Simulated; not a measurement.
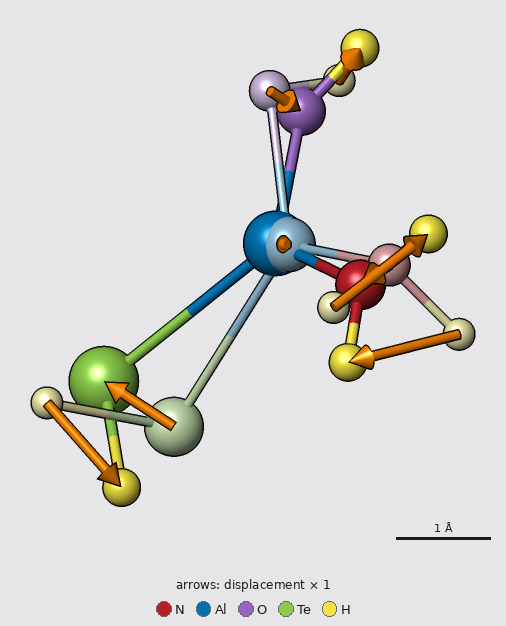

This is a relaxation of AlNH4TeO. The starting structure is drawn faded, the final one solid; orange arrows show the displacements, at their true length. The two geometries are superimposed by the best rigid fit.

A ball-and-stick model, seen from a free direction.

The run was meant to prepare an end point of a later path (hydrogen shift) calculation, from a guessed geometry; whether the relaxed structure still is that end point isn't judged here.

All numbers below come from RHF/def2-mTZVP. (no spin polarisation; force threshold 0.02 eV/Å; at most 50 steps)

Question: Atoms of which element are displaced furthest, and by how much?

Answer: Hydrogen: up to 1.41 Å, against 0.90 Å for tellurium.

Question: What did the optimiser do to the structure, and how much energy did it gain?

Answer: The largest move after the best rigid fit is that of an H atom, 1.41 Å. By element the largest moves are H 1.41 Å, Te 0.90 Å, O 0.50 Å, N 0.42 Å, Al 0.20 Å. Some distances before and after: Al–O 1.807 → 1.680 Å, H–N 1.096 → 0.998 Å, Al–N 1.851 → 1.760 Å, H–O 1.031 → 0.941 Å. Among the angles between lasting bonds that change: Al–O–H 106.6° → 128.5°, Al–N–H 108.2° → 125.1°, Al–N–H 110.3° → 125.1°. Among other motions, groups turn about Al–O by about 90°, Al–Te by about 90°. After 15 accepted moves (17 points after the start) the energy has fallen by 157.6 kJ/mol. The largest force component goes from 4 to 0.0058 eV/Å. The line search rejected the trial steps at points 11, 15 of the run, counted from 0.

Limits of the set-up: Hartree-Fock leaves out electron correlation.

Time and hardware: the run behind this (8 atoms in its input) took 31 s on 2 threads of Intel Xeon 6975P-C (Granite Rapids), with a peak memory of 0.27 GiB. Command: `dft run input.yaml --threads 2 --pin off --max-ram 3072MiB --backend cpu --events-out ev --progress --plain --runs-dir out`. The host was shared, and the program was a development build.
